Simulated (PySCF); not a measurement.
# C5H7F3O2 (SMILES FC(F)(F)C1COCOC1): what the fields show

```xyz
17

F     2.6857    1.1045    0.1981
C     1.9744   -0.0161    0.3539
F     2.7099   -1.0297   -0.1141
F     1.8246   -0.2101    1.6720
C     0.6464    0.0729   -0.3526
C    -0.1577   -1.2230   -0.2339
O    -1.4114   -1.0629   -0.8408
C    -2.1159    0.0036   -0.2926
O    -1.4606    1.2183   -0.4625
C    -0.2103    1.2271    0.1715
H     0.8627    0.2538   -1.4173
H     0.3526   -2.0553   -0.7369
H    -0.2730   -1.4865    0.8376
H    -2.2908   -0.1803    0.7930
H    -3.0751    0.0706   -0.8218
H     0.2605    2.1981   -0.0334
H    -0.3288    1.1271    1.2700
```

Geometry: PBE0-D3(BJ)/def2-SVP.

These are results of PBE0/pcSseg-1, SCF density, gas phase, non-relativistic in PySCF, not measurements.

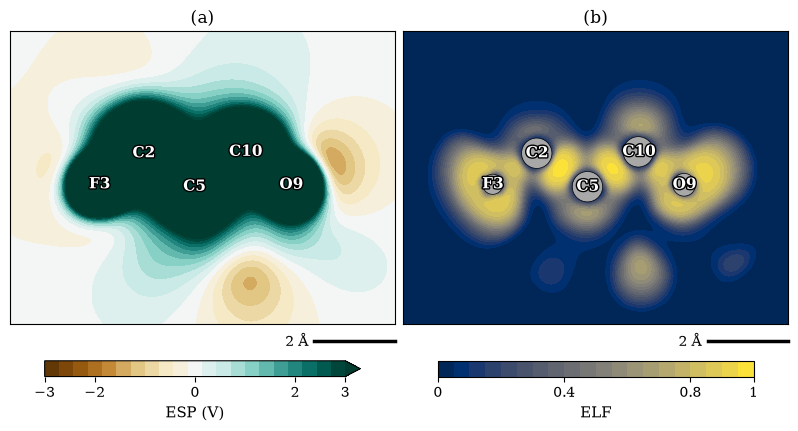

Figure 1. (a) electrostatic potential; (b) electron localisation function on the plane of atoms F3, C2 and C5. Grey discs cover the atomic cores in the ELF map.

**What do the fields say about this system?**

- Atoms in the plane: C, F and O.
- C–F (1.34 Å): the ELF peaks at about 0.85 between the atoms (a polar covalent bond).
- C–O (1.40 Å): the ELF peaks at about 0.90 between the atoms; a polar covalent bond.
- C–C (1.51 Å): the ELF peaks at about 1 between the atoms; localised, covalent bonding.
- The ELF also peaks beside F3 and O9, away from the bonds: lone-pair regions.
- In this plane, outside the dense part of the molecule, the potential is most negative (−1.5 V) near O9.

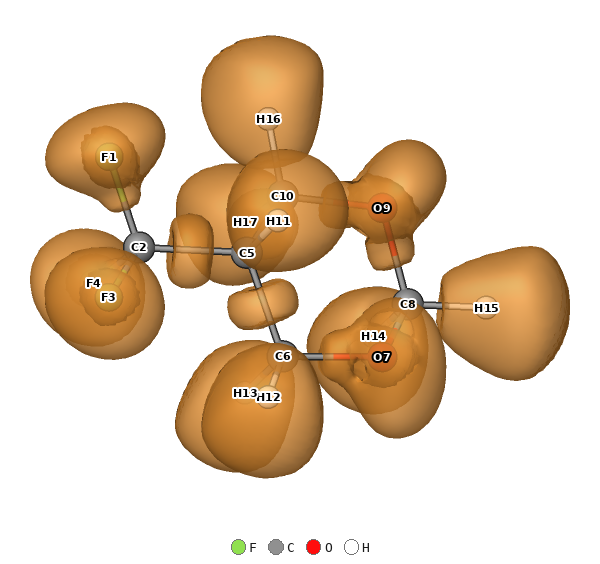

Figure 2. Isosurface of the ELF at 0.75 (orange), seen at a tilt. Only the valence region is drawn (cores and ρ < 0.01 e/Å³ removed).

**What do the ELF domains correspond to?**

The surface consists of three regions between bonded C–C atoms (shared pairs), seven regions around hydrogen nuclei, three regions on F in which the atom's valence shell and bonds are merged and two regions on O in which the atom's valence shell and bonds are merged. Along the contacts the grid gives the following. C–O (1.39 Å): the ELF peaks at about 0.90 between the atoms: a shared but strongly polarised pair.

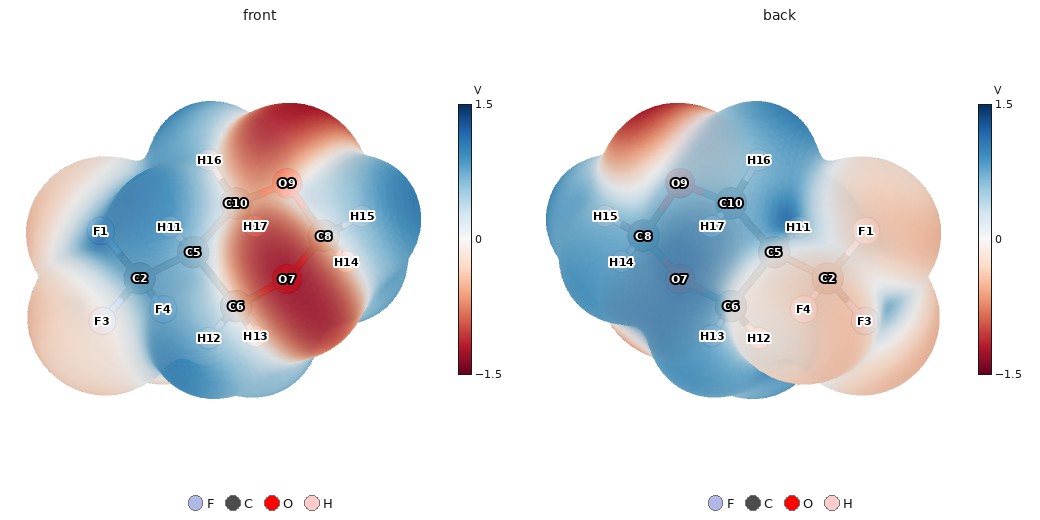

Figure 3. The molecular electrostatic potential painted on the density surface at 0.002 e/bohr³, seen from the front and from behind; red is negative and blue positive.

**Which sites attract a positive test charge, and which a negative one?**

A positive charge is drawn to the negative regions and a negative charge to the positive ones. The most negative region (about −1.2 V) lies over O7 and O9, the most positive (about +1.0 V) over the C and H atoms.

**What dipole moment does the calculation give?**

Its dipole moment is 0.96 D.

Run time: the PBE0/pcSseg-1 NMR shielding run behind this (17 atoms in its input) needed 35 s of wall time on one thread of Arm Neoverse V2, with a peak memory of 1.3 GiB. The host was shared, so the time is rough.
